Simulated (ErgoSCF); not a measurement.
# PH3 (phosphine) at 6 levels

Wanted: a comparison of 6 runs (HF/STO-3G, HF/3-21G, HF/6-31G*, HF/cc-pVDZ, HF/def2-SVP, B3LYP/6-31G*) of PH3 (phosphine). 

Program for the calculation: ErgoSCF 3.8.

3 further runs of the same task are left out: 1 that didn't finish, 2 set aside as unsound or not needed.

**1. Starting point**

The species is PH3 (4 atoms), meant as a singlet with charge 0. As SMILES, `P`. Geometry: relaxed at PBE0-D4/def2-TZVP.

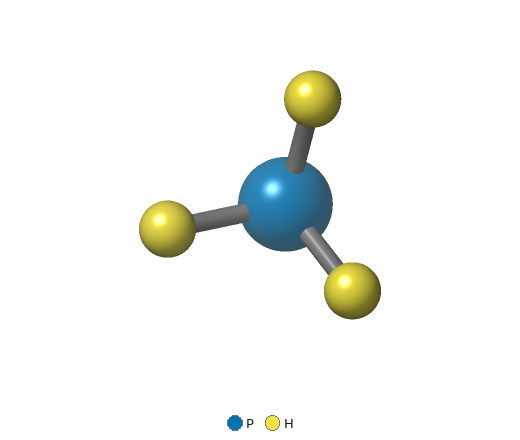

The structure, seen from a chosen angle (phosphorus blue, hydrogen yellow).

**2. The energy at HF/STO-3G (run 1)**

The input, input.ego:

```
# H3P, HF
set_nthreads(1)
molecule_inline
P  0.65384524 -0.61699558 -0.62890085
H  1.19222821 -0.06425069 1.94074873
H  -1.90011962 -1.25288842 -0.10809233
H  0.05423514 1.93413469 -1.20356657
EOF
scf.max_number_of_iterations = 120
tmpdir = "."
scf.output_mulliken_pop = 1
basis = "STO-3G"
scf.use_diagonalization = 1
run "HF"
```

The basis set STO-3G is read from a file made from the Basis Set Exchange's data (not shown).

Launch:

```
$ ergo input.ego
```

Log:

```text
[...]
INSC SCF_general constructor, number of basis functions: 12
[...]
INSC Energy   1 =       -299.89665411653
[...]
INDE E_LUMO =          0.47111286647
[...]
INSC Energy   8 =       -338.63364017879  ( diff     -0.000000000015120 )
[...]
RESC CONVERGED after   8 iterations.
RESC FINAL ENERGY:       -338.63364017879
[...]
INSC SCF: dipole_moment_x [atomic units] =      -0.12418549
INSC SCF: dipole_moment_y [atomic units] =       0.11723613
INSC SCF: dipole_moment_z [atomic units] =       0.11937053
[...]
```

Run time: 0.5 s. Hardware: 1 thread of Arm Neoverse V1, shared host; peak memory 0.26 GiB.

**3. A single-point energy at HF/3-21G (run 2)**

The input, run.inp:

```
set_nthreads("env")
molecule_inline
P      0.65384524    -0.61699558    -0.62890085
H      1.19222821    -0.06425069     1.94074873
H     -1.90011962    -1.25288842    -0.10809233
H      0.05423514     1.93413469    -1.20356657
EOF
scf.output_mulliken_pop = 1
basis = "3-21G"
tmpdir = "."
scf.max_number_of_iterations = 120
scf.use_diagonalization = 1
run "HF"
```

The basis set 3-21G is read from a file made from the Basis Set Exchange's data (not shown).

Launch:

```
$ ergo < run.inp
```

Log:

```text
[...]
INSC SCF_general constructor, number of basis functions: 19
[...]
INSC Energy   1 =       -222.79017873589
[...]
INDE E_LUMO =          0.17794134397
[...]
INSC Energy  10 =       -340.70375966009  ( diff     -0.000000000030695 )
[...]
RESC CONVERGED after  10 iterations.
RESC FINAL ENERGY:       -340.70375966009
[...]
INSC SCF: dipole_moment_x [atomic units] =      -0.27464023
INSC SCF: dipole_moment_y [atomic units] =       0.25922917
INSC SCF: dipole_moment_z [atomic units] =       0.26409240
[...]
```

Run time: 0.56 s. Hardware: 1 thread of Arm Neoverse V1, shared host; peak memory 0.26 GiB.

**4. The energy at HF/6-31G(d) (spherical functions) (run 3)**

The input, mol.xyz:

```xyz
4

P      0.346000    -0.326500    -0.332800
H      0.630900    -0.034000     1.027000
H     -1.005500    -0.663000    -0.057200
H      0.028700     1.023500    -0.636900
```

The input, input.ego:

```
set_nthreads(1)
molecule "mol.xyz"
tmpdir = "."
basis = "6-31G*"
scf.output_mulliken_pop = 1
scf.max_number_of_iterations = 120
scf.use_diagonalization = 1
run "HF"
```

The basis set 6-31G* is read from a file made from the Basis Set Exchange's data (not shown).

Launch:

```
$ ergo < input.ego
```

Log:

```text
[...]
INSC SCF_general constructor, number of basis functions: 24
[...]
INSC Energy   1 =       -188.78108440913
[...]
INDE E_LUMO =          0.16481351937
[...]
INSC Energy  11 =       -342.44583136826  ( diff     -0.000000000002785 )
[...]
RESC CONVERGED after  11 iterations.
RESC FINAL ENERGY:       -342.44583136826
[...]
INSC SCF: dipole_moment_x [atomic units] =      -0.18227873
INSC SCF: dipole_moment_y [atomic units] =       0.17206077
INSC SCF: dipole_moment_z [atomic units] =       0.17525606
[...]
```

It took 1.2 s on 1 thread of Arm Neoverse V1, shared host; peak memory 0.26 GiB.

Runs 4 to 5 aren't shown in full; the table further down has their settings and results.

**5. A single-point energy at B3LYP/6-31G(d) (spherical functions) (run 6)**

The input, geom.xyz:

```xyz
4

P      0.346000    -0.326500    -0.332800
H      0.630900    -0.034000     1.027000
H     -1.005500    -0.663000    -0.057200
H      0.028700     1.023500    -0.636900
```

The input, input.ego:

```
set_nthreads(1)
molecule "geom.xyz"
XC.sparse_mode = 0
basis = "6-31G*"
tmpdir = "."
scf.use_diagonalization = 1
scf.output_mulliken_pop = 1
scf.max_number_of_iterations = 120
spin_polarization = 0
XC.angint = 41
XC.radint = 1e-11
run "B3LYP-G"
```

The basis set 6-31G* is read from a file made from the Basis Set Exchange's data (not shown).

Launch:

```
$ ergo input.ego
```

Log:

```text
[...]
INDF Weighted mixed functional:
[...]
INSC Energy   1 =       -192.48450027789
[...]
INDE E_LUMO =          0.03252940143
[...]
INSC Energy  11 =       -343.13777607246  ( diff      0.000000000000682 )
[...]
RESC CONVERGED after  11 iterations.
RESC FINAL ENERGY:       -343.13777607246
[...]
INSC SCF: dipole_moment_x [atomic units] =      -0.22568603
INSC SCF: dipole_moment_y [atomic units] =       0.21302114
INSC SCF: dipole_moment_z [atomic units] =       0.21702166
[...]
```

Run time: 1.9 s. Hardware: 1 thread of Arm Neoverse V1, shared host; peak memory 0.26 GiB.

**6. All runs side by side**

```tsv
run	level	integration grid	radint	energy (Eh)	dipole moment (D)	wall time
1	HF/STO-3G	–	–	-338.633640	0.53	0.5 s
2	HF/3-21G	–	–	-340.703760	1.17	0.56 s
3	HF/6-31G* (spherical functions)	–	–	-342.445831	0.78	1.2 s
4	HF/cc-pVDZ	–	–	-342.470309	0.72	4.5 s
5	HF/def2-SVP	–	–	-342.363504	0.78	1.5 s
6	B3LYP/6-31G* (spherical functions)	Turbo	1e-11	-343.137776	0.96	1.9 s
```

**7. Results**

```
            quantity          value
 run 6: total energy  -343.13778 Eh
run 6: dipole moment         0.96 D
```

What this shows: The dipole moment (its size) runs from 0.53 D (HF/STO-3G) to 1.17 D (HF/3-21G). In run 1 the basis is minimal, so the values are rough. All runs together took 10 s, the longest 4.5 s.
